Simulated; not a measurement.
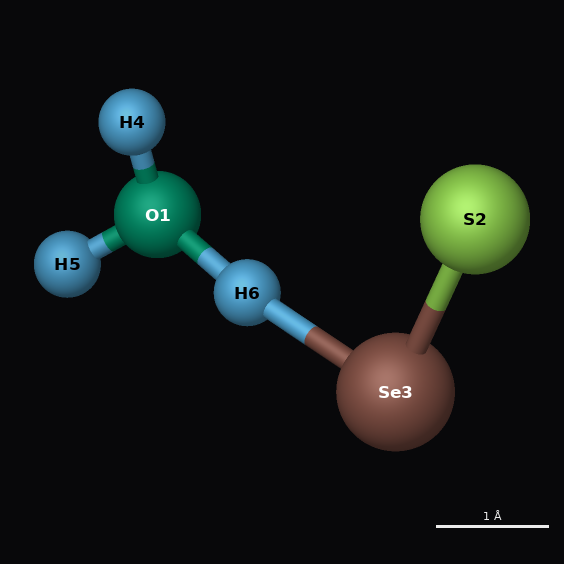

Orthographic view with a scale bar. Charge +1, singlet. The geometry was computed by an optimisation with PBE0-D4/def2-TZVP. No frequency run is at hand to confirm it as a minimum.

Give an XYZ file in the frame of the picture: x to the right, y up, z towards the viewer, origin at the mean of the atomic positions.

```xyz
6
H3OSSe
O   -0.79   0.33  -0.76
S    2.06   0.28   1.71
Se   1.34  -1.27   0.62
H   -1.02   1.15  -0.32
H   -1.60  -0.12  -1.06
H    0.01  -0.38  -0.19
```

Cost: the PBE0-D4/def2-TZVP run behind this (6 atoms in its input) took 28 s of wall time on 2 threads of Arm Neoverse V1. The host was shared with other jobs. The program was a development build.
